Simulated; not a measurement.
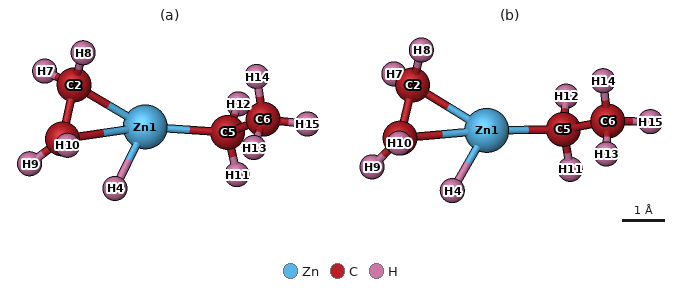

The structure of C$_{4}$H$_{10}$Zn before (left) and after (right) a constrained relaxation, at one scale.

A ball-and-stick model, seen at a tilt.

The reaction that was planned forms Zn1–H4 and breaks Zn1–C2, C3–H4 (atoms numbered from 1 in input order).

These are results of an electronic-structure code, RKS PBE0-D4/def2-SVP, not measurements.

Input file:
```yaml
crystal:
  periodic: [false, false, false]
  atoms:
    - {symbol: Zn, position_ang: [-0.620200, 0.322000, 0.005100]}
    - {symbol: C, position_ang: [0.185600, 2.179200, 0.584200]}
    - {symbol: C, position_ang: [0.078400, 1.590100, 1.887200]}
    - {symbol: H, position_ang: [-0.592000, -0.049900, 1.824600]}
    - {symbol: C, position_ang: [-0.780300, -1.286000, -1.222200]}
    - {symbol: C, position_ang: [0.579500, -1.953900, -1.387800]}
    - {symbol: H, position_ang: [-0.456400, 3.036300, 0.422500]}
    - {symbol: H, position_ang: [1.201500, 2.348100, 0.246800]}
    - {symbol: H, position_ang: [-0.691700, 1.943700, 2.554500]}
    - {symbol: H, position_ang: [0.976600, 1.266400, 2.388900]}
    - {symbol: H, position_ang: [-1.481600, -1.999000, -0.794700]}
    - {symbol: H, position_ang: [-1.162100, -0.999200, -2.199400]}
    - {symbol: H, position_ang: [0.987400, -2.268700, -0.428400]}
    - {symbol: H, position_ang: [1.296900, -1.287500, -1.865300]}
    - {symbol: H, position_ang: [0.478500, -2.841500, -2.016000]}
basis:
  gaussian: {orbitals: def2-SVP}
hamiltonian: {xc: pbe0, dispersion: d4}
relax: {f_tol: 0.04, max_steps: 150, escape_saddle: false, constraints: [{distance: [0, 3]}, {distance: [0, 1]}, {distance: [2, 3]}]}
```

Launched with:
```bash
dft run in.yaml --threads 4 --pin off --events-out ev --progress --plain --max-ram 46080MiB --backend cpu
```

**Describe what moved and what it gained.**

The energy falls by 17.1 kJ/mol in 6 accepted moves (7 points after the start). The largest force component left free by the constraints goes from 0.65 to 0.038 eV/Å. The line search rejected the trial step at point 4 of the run, counted from 0. The atom that moves furthest after the best rigid fit is H12 (0.38 Å). Largest moves by element: H 0.38 Å, Zn 0.35 Å, C 0.16 Å. Among the contacts that change: Zn1–C3 2.375 → 2.266 Å, Zn1–C5 2.029 → 1.963 Å, C5–H11 1.088 → 1.103 Å, C6–H15 1.092 → 1.105 Å. Bond angles that change, for instance: C3–Zn1–C5 157.8° → 175.4°, H4–Zn1–C5 115.8° → 125.8°, C2–Zn1–C5 153.6° → 146.7°.

The PBE0-D4/def2-SVP run behind this (15 atoms in its input) took 19 s (wall time) on 4 threads of AMD EPYC 7R13. The host was shared, so the time is rough. The program was a development build.
